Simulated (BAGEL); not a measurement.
**[NO2]+ (SMILES O=[N+]=O) at B3LYP/def2-TZVPPD (density fitting with qzvpp-jkfit)**

Aim: the energy change on altering one bond length of [NO2]+ at B3LYP/def2-TZVPPD (density fitting with qzvpp-jkfit), from 2 runs. 

The calculation is run with BAGEL 1.2.2.

1 further run of the same task is left out (set aside as unsound or not needed).

**1. The structure to begin with**

[NO2]+ has 3 atoms, charge +1, and is taken as a singlet. SMILES: `O=[N+]=O`. Geometry: relaxed at GFN2-xTB.

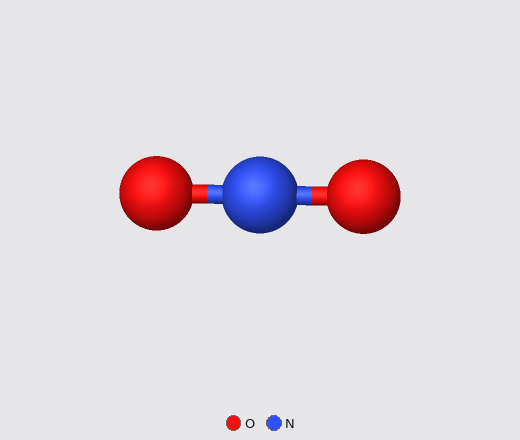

The structure, seen from a chosen angle (oxygen red, nitrogen blue).

**2. The energy at B3LYP/def2-TZVPPD (density fitting with qzvpp-jkfit)**

Contents of input.json:

```json
{ "bagel": [

{
  "title": "molecule",
  "basis": "def2-tzvppd.json",
  "df_basis": "qzvpp-jkfit",
  "angstrom": "true",
  "geometry": [
    { "atom": "O", "xyz": [   -0.563200,    0.911190,   -0.206000 ] },
    { "atom": "N", "xyz": [   -0.000010,   -0.000010,    0.000000 ] },
    { "atom": "O", "xyz": [    0.563210,   -0.911180,    0.206000 ] }
  ]
},
{
  "title": "ks",
  "xc_func": "b3lyp",
  "charge": 1
},
{
  "title": "print",
  "file": "orbitals.molden",
  "orbitals": "true"
}

]}
```

The basis set def2-TZVPPD is read from a file made from the Basis Set Exchange's data (not shown).

Started as:

```sh
$ BAGEL_NUM_THREADS=1 BAGEL input.json > input.out
```

The program printed:

```text
* using 1 threads per process

  ===============================================================
  ===============================================================

  *** Geometry ***

  { "atom" : "O", "xyz" : [     -1.064294,      1.721900,     -0.389284 ] },
  { "atom" : "N", "xyz" : [     -0.000019,     -0.000019,      0.000000 ] },
  { "atom" : "O", "xyz" : [      1.064313,     -1.721881,      0.389284 ] },

  Number of auxiliary basis functions:      231

  Since a DF basis is specified, we compute 2- and 3-index integrals:
    o Being stored without compression. Storage requirement is 0.025 GB

  Number of basis functions:      117
  Number of electrons      :       23

    * METHOD: MOLECULE                             0.07

  *** Kohn-Sham DFT ***

    * Removing 3913 points whose weight is below 1.00e-10
    * Grid points: 40805

  === Nuclear Repulsion ===
    69.8569293630

       - DIIS with orbital gradients will be used.

  === KS iteration (b3lyp / def2-tzvppd.json) ===
      0       -181.05071046          0.18537610           0.12
      1       -184.59952409          0.17984928           0.12
      2       -188.53462718          0.19066996           0.12
      3       -202.22240438          0.09245872           0.12
      4       -203.99921748          0.05340922           0.12
      5       -204.73077155          0.01717461           0.12
      6       -204.79186313          0.00736293           0.12
      7       -204.79051975          0.00725723           0.12
      8       -204.80636895          0.00033304           0.12
      9       -204.80639906          0.00006898           0.12
     10       -204.80640062          0.00000165           0.12
     11       -204.80640062          0.00000034           0.12
     12       -204.80640062          0.00000009           0.12
     13       -204.80640062          0.00000004           0.12
     14       -204.80640062          0.00000002           0.12
     15       -204.80640062          0.00000000           0.12
    * SCF iteration converged.

    * Permanent dipole moment:
           (    0.000002,     0.000022,    -0.000003) a.u.

    * METHOD: KS                                   2.03

    * METHOD: PRINT                                0.02

  ===============================================================
```

Run time: 2.2 s. Hardware: 1 thread of Arm Neoverse V2, shared host; peak memory 0.25 GiB.

**3. The distorted shape at the same level**

Contents of input.json:

```json
{ "bagel" : [

{
  "title" : "molecule",
  "basis" : "def2-tzvppd.json",
  "df_basis" : "qzvpp-jkfit",
  "angstrom" : "true",
  "geometry" : [
    { "atom" : "O", "xyz" : [      -0.844774,       1.366756,      -0.308992 ] },
    { "atom" : "N", "xyz" : [      -0.000010,      -0.000010,       0.000000 ] },
    { "atom" : "O", "xyz" : [       0.563210,      -0.911180,       0.206000 ] }
  ]
},

{
  "title" : "ks",
  "xc_func" : "b3lyp",
  "charge" : 1
},

{
  "title" : "print",
  "file" : "orbitals.molden",
  "orbitals" : "true"
}

]}
```

The basis set def2-TZVPPD is read from a file made from the Basis Set Exchange's data (not shown).

Started as:

```sh
$ BAGEL_NUM_THREADS=1 BAGEL input.json > input.out
```

The program printed:

```text
* using 1 threads per process

  ===============================================================
  ===============================================================

  *** Geometry ***

  { "atom" : "O", "xyz" : [     -1.596391,      2.582795,     -0.583910 ] },
  { "atom" : "N", "xyz" : [     -0.000019,     -0.000019,      0.000000 ] },
  { "atom" : "O", "xyz" : [      1.064313,     -1.721881,      0.389284 ] },

  Number of auxiliary basis functions:      231

  Since a DF basis is specified, we compute 2- and 3-index integrals:
    o Being stored without compression. Storage requirement is 0.025 GB

  Number of basis functions:      117
  Number of electrons      :       23

    * METHOD: MOLECULE                             0.07

  *** Kohn-Sham DFT ***

    * Removing 3336 points whose weight is below 1.00e-10
    * Grid points: 41382

  === Nuclear Repulsion ===
    57.6973145965

       - DIIS with orbital gradients will be used.

  === KS iteration (b3lyp / def2-tzvppd.json) ===
      0       -171.43348584          0.19552525           0.12
      1       -154.48917039          0.15777348           0.12
      2       -171.16805199          0.17610396           0.12
      3       -192.95731717          0.13522293           0.12
      4       -198.27570183          0.08644586           0.12
      5       -204.20876780          0.03843594           0.12
      6       -203.39271158          0.06205147           0.12
      7       -204.53587451          0.01815432           0.12
      8       -204.64683161          0.00441519           0.12
      9       -204.64567661          0.00486831           0.12
     10       -204.65311414          0.00214674           0.12
     11       -204.65481231          0.00025715           0.12
     12       -204.65483522          0.00009095           0.12
     13       -204.65483779          0.00000653           0.12
     14       -204.65483781          0.00000267           0.12
     15       -204.65483781          0.00000074           0.12
     16       -204.65483781          0.00000010           0.12
     17       -204.65483781          0.00000009           0.12
     18       -204.65483781          0.00000001           0.12
     19       -204.65483781          0.00000000           0.12
    * SCF iteration converged.

    * Permanent dipole moment:
           (   -0.323023,     0.522622,    -0.118153) a.u.

    * METHOD: KS                                   2.53

    * METHOD: PRINT                                0.02

  ===============================================================
```

Run time: 2.8 s. Hardware: 1 thread of Arm Neoverse V2, shared host; peak memory 0.25 GiB.

**4. Results**

Level: B3LYP/def2-TZVPPD (density fitting with qzvpp-jkfit).

| quantity | value |
| --- | --- |
| first shape: total energy | -204.80640 Eh |
| first shape: HOMO energy | -20.96 eV |
| first shape: LUMO energy | -10.78 eV |
| first shape: HOMO–LUMO gap | 10.18 eV |
| distorted shape: total energy | -204.65484 Eh |
| distorted shape: HOMO energy | -18.39 eV |
| distorted shape: LUMO energy | -13.38 eV |
| distorted shape: HOMO–LUMO gap | 5.02 eV |
| energy change with the O1–N2 bond stretched from 1.091 to 1.636 Å | 4.124 eV |

In words: With the O1–N2 bond stretched from 1.091 to 1.636 Å the energy rises by 4.12 eV (95 kcal/mol). The first shape isn't relaxed at this level, so the change isn't measured from a minimum.
